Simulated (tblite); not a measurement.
## Geometry relaxation, with input and output: C₃H₄O₂SSi (part 1 of 2)

System: C₃H₄O₂SSi, SMILES O=c1occ([SiH3])s1.
Method: GFN2-xTB geometry optimisation, gas phase (tblite 0.8.0).

It belongs to a series of runs on one base structure; here: constitutional isomer.

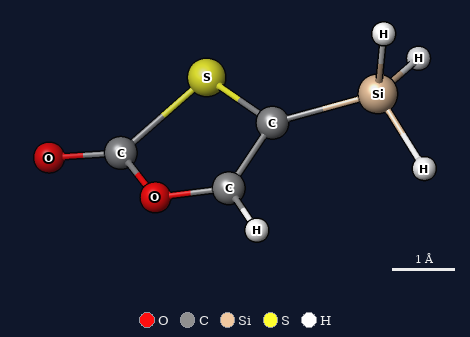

*The input geometry (ball-and-stick view, seen at a tilt).*

Bond lengths as drawn: C–C 1.38 Å, C–H 1.11 Å, C–O 1.23 to 1.28 Å, C–S 1.68 to 1.90 Å, C–Si 1.83 Å and H–Si 1.47 to 1.49 Å.

Input file
```
{"job": {"kind": "relax", "xc": "GFN2-xTB", "basis": "xTB"}, "charge": 0, "multiplicity": 1}
O      3.652300    -0.556500     0.617000
C      2.434700    -0.314900     0.383700
O      1.922300     0.679300    -0.133100
C      0.670800     0.845100    -0.334800
C     -0.184600    -0.153700     0.076300
Si    -2.012100    -0.208800    -0.076500
S      0.852100    -1.308600     0.717900
H      0.263900     1.764900    -0.803200
H     -2.412700     0.574900    -1.267200
H     -2.710400     0.282000     1.123300
H     -2.470900    -1.601100    -0.329200
```

The first line tells a small driver script what to run in tblite; the rest is the geometry in Å.

Machine: 1 CPU thread, shared host.

Launched with:
```bash
OMP_NUM_THREADS=1 python <driver script> task.json out
```

Log
```
step      E/eV     max force
  0    -585.90299    5.974
  1    -586.43988    8.652
  2    -586.72183    3.212
  3    -586.83066    1.790
  4    -586.89567    0.754
  5    -586.92582    0.646
  6    -586.94021    0.356
  7    -586.94685    0.285
  8    -586.95328    0.215
  9    -586.95844    0.240
 10    -586.96529    0.273
 11    -586.97022    0.219
 12    -586.97328    0.169
 13    -586.97522    0.132
 14    -586.97656    0.090
 15    -586.97746    0.087
 16    -586.97827    0.092
 17    -586.97912    0.096
 18    -586.97999    0.096
 19    -586.98068    0.083
 20    -586.98123    0.073
 21    -586.98184    0.096
 22    -586.98269    0.110
 23    -586.98363    0.086
 24    -586.98437    0.095
 25    -586.98493    0.079
 26    -586.98551    0.111
 27    -586.98606    0.098
 28    -586.98644    0.047
 29    -586.98663    0.031
 30    -586.98675    0.030
 31    -586.98686    0.038
 32    -586.98697    0.030
 33    -586.98705    0.029
 34    -586.98710    0.017
 35    -586.98712    0.014
 36    -586.98714    0.015
 37    -586.98717    0.023
 38    -586.98723    0.038
 39    -586.98736    0.055
 40    -586.98763    0.070
 41    -586.98816    0.078
 42    -586.98891    0.076
 43    -586.98949    0.055
 44    -586.98994    0.052
 45    -586.99032    0.052
 46    -586.99095    0.072
 47    -586.99156    0.073
 48    -586.99222    0.077
 49    -586.99281    0.079
 50    -586.99335    0.084
 51    -586.99388    0.085
 52    -586.99434    0.049
 53    -586.99468    0.047
 54    -586.99486    0.049
 55    -586.99503    0.037
 56    -586.99512    0.026
 57    -586.99521    0.037
 58    -586.99528    0.039
 59    -586.99544    0.034
 60    -586.99566    0.033
 61    -586.99575    0.031
 62    -586.99583    0.027
 63    -586.99592    0.023
 64    -586.99597    0.024
 65    -586.99603    0.023
 66    -586.99610    0.026
 67    -586.99620    0.033
 68    -586.99632    0.033
 69    -586.99645    0.032
 70    -586.99655    0.026
 71    -586.99661    0.020
 72    -586.99664    0.015
 73    -586.99667    0.016
 74    -586.99669    0.016
 75    -586.99672    0.016
 76    -586.99675    0.016
 77    -586.99677    0.012
 78    -586.99678    0.009
```

Trajectory as extended XYZ (Å, eV, eV/Å), 43 of the 79 frames kept, from step=0 to step=78
```
11
Properties=species:S:1:pos:R:3:forces:R:3 step=0 energy=-585.90299
O     3.6523   -0.5565    0.6170   -4.9640   0.5270  -0.7500
C     2.4347   -0.3149    0.3837    3.7790  -4.0000   2.3260
O     1.9223    0.6793   -0.1331    2.4640   4.5940  -1.9950
C     0.6708    0.8451   -0.3348   -4.6130   0.6860  -0.6690
C    -0.1846   -0.1537    0.0763    1.9120   1.6950  -0.6480
Si   -2.0121   -0.2088   -0.0765   -1.7470  -0.4790  -0.3830
S     0.8521   -1.3086    0.7179    1.4450  -2.7150   1.4510
H     0.2639    1.7649   -0.8032    0.8890  -0.6320   0.3540
H    -2.4127    0.5749   -1.2672    0.2490  -0.0200   0.2740
H    -2.7104    0.2820    1.1233    0.2910   0.0070  -0.0880
H    -2.4709   -1.6011   -0.3292    0.2950   0.3360   0.1290
11
Properties=species:S:1:pos:R:3:forces:R:3 step=2 energy=-586.72183
O     3.6155   -0.5628    0.6159   -3.1990  -0.1670  -0.2380
C     2.4248   -0.3672    0.4092    1.1730   0.5150  -0.0860
O     1.9718    0.7644   -0.1701   -0.5040  -0.2270   0.0290
C     0.5998    0.8646   -0.3486    1.6250   0.0920   0.1580
C    -0.1568   -0.1313    0.0679   -0.2850  -0.8040   0.3430
Si   -2.0463   -0.2197   -0.0849   -0.0660  -0.1140  -0.0740
S     0.8907   -1.3661    0.7495    1.0050  -0.0680   0.1420
H     0.2804    1.7581   -0.7992   -0.1240   0.7760  -0.4000
H    -2.4070    0.5750   -1.2612    0.1000   0.0810   0.0630
H    -2.7035    0.2824    1.1217    0.1610   0.0370   0.0230
H    -2.4640   -1.5947   -0.3263    0.1150  -0.1200   0.0400
11
Properties=species:S:1:pos:R:3:forces:R:3 step=4 energy=-586.89567
O     3.5516   -0.5791    0.6172   -0.1050  -0.4270   0.1880
C     2.4081   -0.3459    0.3993   -0.7520   0.0060  -0.0550
O     1.9668    0.7670   -0.1730    0.0480   0.3970  -0.1900
C     0.6281    0.8619   -0.3425   -0.5010   0.4010  -0.2080
C    -0.1501   -0.1445    0.0740    0.2550  -0.1290   0.0630
Si   -2.0501   -0.2250   -0.0878    0.2570  -0.0510   0.0280
S     0.9290   -1.3729    0.7570    0.2700   0.1170  -0.0120
H     0.2809    1.7784   -0.8096    0.2310  -0.2510   0.1250
H    -2.4026    0.5783   -1.2584    0.0860   0.0820   0.0340
H    -2.6968    0.2838    1.1224    0.1400   0.0250   0.0080
H    -2.4594   -1.5994   -0.3246    0.0710  -0.1700   0.0200
11
Properties=species:S:1:pos:R:3:forces:R:3 step=6 energy=-586.94021
O     3.5115   -0.6055    0.6254    0.0740  -0.1760   0.0920
C     2.3752   -0.3385    0.3943   -0.0500   0.0180  -0.0180
O     1.9647    0.7893   -0.1844   -0.1310   0.0450  -0.0140
C     0.6190    0.8707   -0.3453   -0.1230   0.0740  -0.0500
C    -0.1345   -0.1521    0.0776   -0.0930   0.0020  -0.0260
Si   -2.0408   -0.2307   -0.0880    0.2840  -0.0660   0.0390
S     0.9564   -1.3721    0.7605   -0.2880   0.1840  -0.0980
H     0.2894    1.7815   -0.8114   -0.0260  -0.0200  -0.0020
H    -2.3959    0.5834   -1.2548    0.1060   0.0260   0.0770
H    -2.6863    0.2855    1.1227    0.1550  -0.0030  -0.0260
H    -2.4532   -1.6089   -0.3226    0.0930  -0.0840   0.0260
11
Properties=species:S:1:pos:R:3:forces:R:3 step=7 energy=-586.94685
O     3.5064   -0.6131    0.6285   -0.1070  -0.0630   0.0210
C     2.3704   -0.3372    0.3934    0.1350   0.0130   0.0030
O     1.9610    0.7933   -0.1864   -0.0660  -0.0470   0.0370
C     0.6146    0.8727   -0.3464    0.0120   0.0160  -0.0150
C    -0.1335   -0.1527    0.0774   -0.1290   0.0540  -0.0520
Si   -2.0329   -0.2329   -0.0871    0.1220  -0.0800   0.0070
S     0.9539   -1.3673    0.7585   -0.2690   0.0800  -0.0480
H     0.2902    1.7815   -0.8116   -0.0940   0.0760  -0.0540
H    -2.3927    0.5848   -1.2527    0.1190   0.0000   0.1010
H    -2.6815    0.2858    1.1223    0.1650  -0.0130  -0.0340
H    -2.4504   -1.6123   -0.3218    0.1120  -0.0360   0.0330
11
Properties=species:S:1:pos:R:3:forces:R:3 step=9 energy=-586.95844
O     3.4941   -0.6293    0.6351   -0.1760   0.0740  -0.0520
C     2.3641   -0.3342    0.3916    0.0590  -0.0570   0.0420
O     1.9534    0.7972   -0.1872    0.0890  -0.0850   0.0650
C     0.6071    0.8777   -0.3496    0.1260   0.0600  -0.0310
C    -0.1370   -0.1489    0.0735   -0.0400   0.1230  -0.0740
Si   -2.0164   -0.2411   -0.0857   -0.2300  -0.0530  -0.0450
S     0.9363   -1.3564    0.7534   -0.0850  -0.1160   0.0550
H     0.2859    1.7856   -0.8151   -0.1140   0.1130  -0.0740
H    -2.3800    0.5869   -1.2431    0.1070  -0.0190   0.0810
H    -2.6634    0.2852    1.1197    0.1440  -0.0230   0.0030
H    -2.4387   -1.6201   -0.3185    0.1200  -0.0180   0.0310
11
Properties=species:S:1:pos:R:3:forces:R:3 step=11 energy=-586.97022
O     3.4740   -0.6450    0.6406    0.0440   0.0580  -0.0230
C     2.3520   -0.3354    0.3922   -0.1890  -0.0980   0.0520
O     1.9511    0.7980   -0.1846    0.0710  -0.0160   0.0220
C     0.6054    0.8896   -0.3565    0.0510   0.0510  -0.0340
C    -0.1427   -0.1356    0.0635    0.0560   0.0840  -0.0520
Si   -2.0128   -0.2540   -0.0871   -0.1660   0.0290  -0.0210
S     0.9102   -1.3516    0.7513    0.0380  -0.0450   0.0230
H     0.2741    1.7972   -0.8239    0.0070   0.0140  -0.0170
H    -2.3577    0.5889   -1.2272    0.0010   0.0440  -0.0820
H    -2.6319    0.2831    1.1182    0.0280   0.0000   0.1320
H    -2.4162   -1.6324   -0.3125    0.0590  -0.1200   0.0010
11
Properties=species:S:1:pos:R:3:forces:R:3 step=13 energy=-586.97522
O     3.4648   -0.6479    0.6412    0.0410  -0.0070   0.0140
C     2.3407   -0.3417    0.3959   -0.0530  -0.0180   0.0180
O     1.9533    0.7970   -0.1821   -0.0360   0.0020   0.0000
C     0.6087    0.8972   -0.3612   -0.0160  -0.0110  -0.0070
C    -0.1443   -0.1259    0.0563   -0.0170  -0.0040  -0.0190
Si   -2.0196   -0.2582   -0.0889    0.0360   0.0350   0.0100
S     0.8999   -1.3517    0.7514   -0.0120   0.0630  -0.0350
H     0.2695    1.8037   -0.8290    0.0850  -0.0200   0.0060
H    -2.3483    0.5923   -1.2254   -0.0550   0.0460  -0.1110
H    -2.6166    0.2820    1.1255   -0.0120  -0.0100   0.1250
H    -2.4027   -1.6442   -0.3097    0.0400  -0.0750   0.0000
11
Properties=species:S:1:pos:R:3:forces:R:3 step=15 energy=-586.97746
O     3.4620   -0.6484    0.6417   -0.0380  -0.0270   0.0230
C     2.3353   -0.3455    0.3988    0.0730   0.0450  -0.0120
O     1.9526    0.7959   -0.1806   -0.0280   0.0020   0.0000
C     0.6098    0.8994   -0.3634   -0.0220  -0.0260   0.0040
C    -0.1460   -0.1218    0.0520   -0.0470  -0.0250  -0.0070
Si   -2.0223   -0.2574   -0.0893    0.0070   0.0220  -0.0020
S     0.8951   -1.3490    0.7497   -0.0350   0.0170  -0.0150
H     0.2728    1.8055   -0.8310    0.0770   0.0120  -0.0110
H    -2.3483    0.5961   -1.2314   -0.0510  -0.0180  -0.0200
H    -2.6112    0.2806    1.1361    0.0120  -0.0450   0.0280
H    -2.3945   -1.6528   -0.3086    0.0510   0.0420   0.0130
11
Properties=species:S:1:pos:R:3:forces:R:3 step=17 energy=-586.97912
O     3.4586   -0.6516    0.6445   -0.0330  -0.0110   0.0190
C     2.3335   -0.3448    0.3997    0.0230   0.0190  -0.0090
O     1.9503    0.7957   -0.1796    0.0270   0.0030   0.0010
C     0.6084    0.8995   -0.3651    0.0030   0.0050  -0.0070
C    -0.1500   -0.1202    0.0480   -0.0040   0.0050  -0.0080
Si   -2.0239   -0.2550   -0.0898   -0.0610   0.0180  -0.0110
S     0.8891   -1.3455    0.7472   -0.0080  -0.0420   0.0160
H     0.2814    1.8077   -0.8333    0.0320   0.0340  -0.0260
H    -2.3521    0.5974   -1.2371   -0.0440  -0.0580   0.0510
H    -2.6058    0.2758    1.1461    0.0250  -0.0570  -0.0400
H    -2.3841   -1.6563   -0.3066    0.0420   0.0850   0.0140
11
Properties=species:S:1:pos:R:3:forces:R:3 step=19 energy=-586.98068
O     3.4531   -0.6564    0.6492    0.0070   0.0080   0.0140
C     2.3313   -0.3433    0.4002   -0.0550  -0.0410   0.0140
O     1.9494    0.7960   -0.1787    0.0350  -0.0090   0.0010
C     0.6071    0.9005   -0.3675    0.0320   0.0340  -0.0160
C    -0.1544   -0.1180    0.0431    0.0410   0.0390  -0.0100
Si   -2.0283   -0.2515   -0.0908    0.0020   0.0100   0.0030
S     0.8819   -1.3440    0.7454    0.0090  -0.0180   0.0040
H     0.2925    1.8124   -0.8377   -0.0100   0.0160  -0.0210
H    -2.3591    0.5951   -1.2396   -0.0590  -0.0370   0.0460
H    -2.5980    0.2670    1.1542   -0.0030  -0.0330  -0.0340
H    -2.3702   -1.6551   -0.3036    0.0010   0.0320  -0.0020
11
Properties=species:S:1:pos:R:3:forces:R:3 step=20 energy=-586.98123
O     3.4510   -0.6578    0.6511    0.0130   0.0070   0.0150
C     2.3299   -0.3437    0.4007   -0.0520  -0.0470   0.0190
O     1.9500    0.7959   -0.1784    0.0210  -0.0140   0.0000
C     0.6075    0.9016   -0.3688    0.0370   0.0320  -0.0150
C    -0.1550   -0.1164    0.0412    0.0410   0.0410  -0.0090
Si   -2.0298   -0.2501   -0.0911    0.0540   0.0010   0.0110
S     0.8796   -1.3442    0.7450    0.0020   0.0100  -0.0110
H     0.2961    1.8145   -0.8398   -0.0150   0.0030  -0.0140
H    -2.3631    0.5932   -1.2391   -0.0680  -0.0130   0.0220
H    -2.5954    0.2631    1.1559   -0.0200  -0.0150  -0.0090
H    -2.3653   -1.6534   -0.3026   -0.0140  -0.0050  -0.0090
11
Properties=species:S:1:pos:R:3:forces:R:3 step=22 energy=-586.98269
O     3.4459   -0.6606    0.6570   -0.0010  -0.0190   0.0220
C     2.3247   -0.3477    0.4034    0.0220  -0.0080   0.0130
O     1.9529    0.7944   -0.1775    0.0010  -0.0100  -0.0080
C     0.6117    0.9064   -0.3727    0.0340   0.0120  -0.0060
C    -0.1543   -0.1095    0.0358    0.0140   0.0250  -0.0030
Si   -2.0297   -0.2465   -0.0911    0.1060  -0.0260   0.0160
S     0.8736   -1.3436    0.7429   -0.0240   0.0520  -0.0300
H     0.3044    1.8201   -0.8461   -0.0080  -0.0130  -0.0020
H    -2.3787    0.5876   -1.2368   -0.0700   0.0330  -0.0170
H    -2.5908    0.2520    1.1601   -0.0430   0.0210   0.0380
H    -2.3542   -1.6498   -0.3008   -0.0320  -0.0660  -0.0220
11
Properties=species:S:1:pos:R:3:forces:R:3 step=24 energy=-586.98437
O     3.4395   -0.6658    0.6666   -0.0140  -0.0450   0.0300
C     2.3193   -0.3531    0.4076    0.0830   0.0450  -0.0070
O     1.9575    0.7916   -0.1769    0.0260   0.0150  -0.0180
C     0.6193    0.9134   -0.3784    0.0180  -0.0060  -0.0010
C    -0.1519   -0.0986    0.0283   -0.0140   0.0060  -0.0010
Si   -2.0241   -0.2432   -0.0903   -0.0080  -0.0380  -0.0020
S     0.8641   -1.3397    0.7383   -0.0200   0.0320  -0.0130
H     0.3152    1.8265   -0.8547    0.0080  -0.0050   0.0000
H    -2.4045    0.5820   -1.2342   -0.0340   0.0310   0.0120
H    -2.5875    0.2384    1.1677   -0.0230   0.0300   0.0210
H    -2.3415   -1.6489   -0.3000   -0.0220  -0.0640  -0.0220
11
Properties=species:S:1:pos:R:3:forces:R:3 step=26 energy=-586.98551
O     3.4362   -0.6725    0.6745    0.0060  -0.0250   0.0210
C     2.3197   -0.3532    0.4094    0.0280   0.0220  -0.0060
O     1.9624    0.7913   -0.1780    0.0380   0.0170  -0.0120
C     0.6248    0.9174   -0.3819    0.0010  -0.0030  -0.0070
C    -0.1507   -0.0915    0.0240   -0.0180   0.0070  -0.0090
Si   -2.0212   -0.2444   -0.0897   -0.1080  -0.0230  -0.0080
S     0.8580   -1.3350    0.7348    0.0240   0.0000   0.0130
H     0.3214    1.8297   -0.8595    0.0210   0.0120  -0.0050
H    -2.4215    0.5808   -1.2308    0.0000   0.0000   0.0540
H    -2.5872    0.2331    1.1726    0.0100   0.0080  -0.0280
H    -2.3365   -1.6531   -0.3013   -0.0010  -0.0140  -0.0130
11
Properties=species:S:1:pos:R:3:forces:R:3 step=28 energy=-586.98644
O     3.4340   -0.6798    0.6826    0.0170   0.0170   0.0000
C     2.3218   -0.3518    0.4104   -0.0280  -0.0200   0.0050
O     1.9685    0.7922   -0.1799   -0.0050  -0.0090   0.0010
C     0.6296    0.9205   -0.3852   -0.0110  -0.0020  -0.0100
C    -0.1511   -0.0853    0.0199   -0.0110   0.0020  -0.0120
Si   -2.0247   -0.2473   -0.0896   -0.0460  -0.0080   0.0000
S     0.8546   -1.3306    0.7326    0.0310   0.0050   0.0140
H     0.3279    1.8330   -0.8637    0.0310   0.0130  -0.0050
H    -2.4357    0.5805   -1.2246    0.0060  -0.0020   0.0440
H    -2.5868    0.2296    1.1751    0.0130  -0.0040  -0.0310
H    -2.3328   -1.6583   -0.3035    0.0040   0.0080  -0.0080
11
Properties=species:S:1:pos:R:3:forces:R:3 step=30 energy=-586.98675
O     3.4332   -0.6813    0.6856    0.0050   0.0230  -0.0060
C     2.3215   -0.3526    0.4114   -0.0130  -0.0080   0.0050
O     1.9701    0.7916   -0.1803   -0.0220  -0.0140   0.0010
C     0.6310    0.9216   -0.3871   -0.0070  -0.0060  -0.0070
C    -0.1521   -0.0829    0.0175   -0.0030  -0.0080  -0.0040
Si   -2.0277   -0.2483   -0.0896    0.0280  -0.0100   0.0030
S     0.8542   -1.3288    0.7325   -0.0040   0.0080   0.0070
H     0.3328    1.8353   -0.8659    0.0260   0.0050  -0.0030
H    -2.4416    0.5800   -1.2206   -0.0040   0.0170   0.0130
H    -2.5857    0.2273    1.1752   -0.0030   0.0040   0.0000
H    -2.3303   -1.6593   -0.3045   -0.0040  -0.0090  -0.0100
11
Properties=species:S:1:pos:R:3:forces:R:3 step=32 energy=-586.98697
O     3.4327   -0.6805    0.6873   -0.0100   0.0120  -0.0040
C     2.3204   -0.3540    0.4125    0.0100   0.0160   0.0000
O     1.9696    0.7901   -0.1804   -0.0040   0.0000  -0.0050
C     0.6313    0.9220   -0.3891    0.0010  -0.0060  -0.0030
C    -0.1530   -0.0816    0.0152    0.0070  -0.0130   0.0030
Si   -2.0280   -0.2497   -0.0895    0.0290  -0.0060   0.0000
S     0.8532   -1.3271    0.7330   -0.0260  -0.0110   0.0100
H     0.3385    1.8375   -0.8679    0.0090  -0.0020  -0.0040
H    -2.4462    0.5808   -1.2163   -0.0050   0.0210  -0.0010
H    -2.5847    0.2257    1.1752   -0.0070   0.0030   0.0140
H    -2.3284   -1.6607   -0.3060   -0.0050  -0.0130  -0.0100
11
Properties=species:S:1:pos:R:3:forces:R:3 step=33 energy=-586.98705
O     3.4326   -0.6798    0.6878   -0.0100   0.0060  -0.0010
C     2.3200   -0.3540    0.4129    0.0090   0.0180  -0.0010
O     1.9693    0.7895   -0.1807    0.0070   0.0060  -0.0060
C     0.6314    0.9219   -0.3900    0.0040  -0.0050  -0.0030
C    -0.1531   -0.0815    0.0145    0.0090  -0.0100   0.0030
Si   -2.0275   -0.2508   -0.0894    0.0090   0.0000  -0.0010
S     0.8525   -1.3265    0.7336   -0.0210  -0.0160   0.0110
H     0.3410    1.8382   -0.8686    0.0000  -0.0050  -0.0060
H    -2.4478    0.5820   -1.2143   -0.0010   0.0150   0.0010
H    -2.5847    0.2255    1.1753   -0.0030  -0.0030   0.0110
H    -2.3282   -1.6619   -0.3070   -0.0030  -0.0050  -0.0080
11
Properties=species:S:1:pos:R:3:forces:R:3 step=35 energy=-586.98712
O     3.4324   -0.6789    0.6879    0.0000   0.0010   0.0040
C     2.3200   -0.3532    0.4131   -0.0020   0.0040   0.0020
O     1.9693    0.7894   -0.1813    0.0060   0.0030  -0.0030
C     0.6314    0.9214   -0.3906    0.0020  -0.0030  -0.0030
C    -0.1527   -0.0821    0.0143    0.0020  -0.0010   0.0000
Si   -2.0269   -0.2517   -0.0893   -0.0100   0.0050   0.0000
S     0.8517   -1.3268    0.7347    0.0010  -0.0030   0.0060
H     0.3423    1.8382   -0.8692   -0.0080  -0.0090  -0.0070
H    -2.4482    0.5837   -1.2126    0.0030   0.0060   0.0060
H    -2.5850    0.2257    1.1754    0.0040  -0.0110   0.0020
H    -2.3288   -1.6630   -0.3082    0.0010   0.0080  -0.0050
11
Properties=species:S:1:pos:R:3:forces:R:3 step=37 energy=-586.98717
O     3.4322   -0.6783    0.6882    0.0060  -0.0020   0.0070
C     2.3199   -0.3524    0.4134   -0.0030  -0.0100   0.0040
O     1.9697    0.7896   -0.1818   -0.0080  -0.0050   0.0010
C     0.6317    0.9208   -0.3912   -0.0030  -0.0030  -0.0030
C    -0.1523   -0.0828    0.0142   -0.0070   0.0040  -0.0030
Si   -2.0271   -0.2516   -0.0893    0.0000   0.0040   0.0000
S     0.8513   -1.3272    0.7358    0.0160   0.0170  -0.0020
H     0.3424    1.8373   -0.8702   -0.0090  -0.0100  -0.0070
H    -2.4484    0.5853   -1.2114    0.0030   0.0070   0.0040
H    -2.5849    0.2246    1.1758    0.0040  -0.0110   0.0030
H    -2.3290   -1.6627   -0.3094    0.0010   0.0090  -0.0060
11
Properties=species:S:1:pos:R:3:forces:R:3 step=39 energy=-586.98736
O     3.4313   -0.6761    0.6915    0.0110  -0.0070   0.0150
C     2.3192   -0.3507    0.4156    0.0100  -0.0280   0.0040
O     1.9708    0.7893   -0.1838   -0.0330  -0.0210   0.0070
C     0.6327    0.9186   -0.3948   -0.0140   0.0010  -0.0030
C    -0.1517   -0.0839    0.0127   -0.0200   0.0090  -0.0010
Si   -2.0277   -0.2508   -0.0893    0.0280  -0.0040   0.0030
S     0.8502   -1.3265    0.7398    0.0310   0.0440  -0.0130
H     0.3431    1.8336   -0.8762   -0.0110  -0.0050  -0.0110
H    -2.4507    0.5924   -1.2051    0.0010   0.0120  -0.0060
H    -2.5835    0.2177    1.1787   -0.0010  -0.0050   0.0150
H    -2.3283   -1.6610   -0.3149   -0.0030   0.0030  -0.0100
```

The GFN2-xTB geometry optimisation behind this (11 atoms in its input) took 2.5 s on one thread of Intel Xeon at 2.5 GHz, with a peak memory of 0.18 GiB. The machine was shared, so the time is rough.
